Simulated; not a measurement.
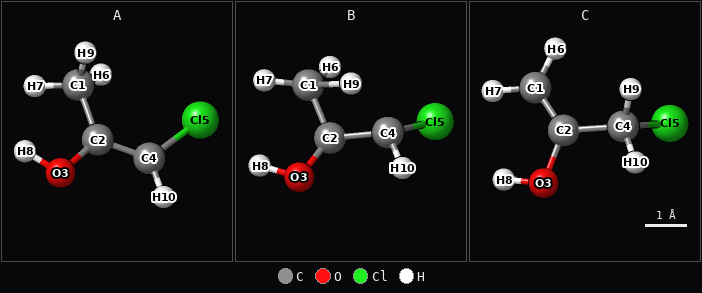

3 geometries from a converged minimum-energy path of C₃H₅ClO, shuffled. Style: ball-and-stick. Shown at a tilt.

The calculation used RKS PBE-D4/STO-3G. Set-up: 5 movable images; climbing image; force threshold 0.03 eV/Å; iteration limit 60; starting path through a guess of the saddle point.

Q: Which of them lies highest in energy?

A: B. In order along the path, whose images run from 0 to 6: C (image 1, +0.03 eV), B (image 3, +4.66 eV), A (image 5, −0.06 eV). A hydrogen atom shifts from one atom to another. Breaking: C4–H9 (1.11 → 1.53 at the top → 3.30 Å). Forming: C1–H9 (2.69 → 1.45 at the top → 1.11 Å).

Limits of the set-up: STO-3G is a minimal basis, so the numbers are rough.

Cost: 5.7 min on 1 thread of Intel(R) Xeon(R) Platinum 8259CL CPU @ 2.50GHz (Skylake/Cascade Lake) (shared host), peak memory 0.11 GiB.
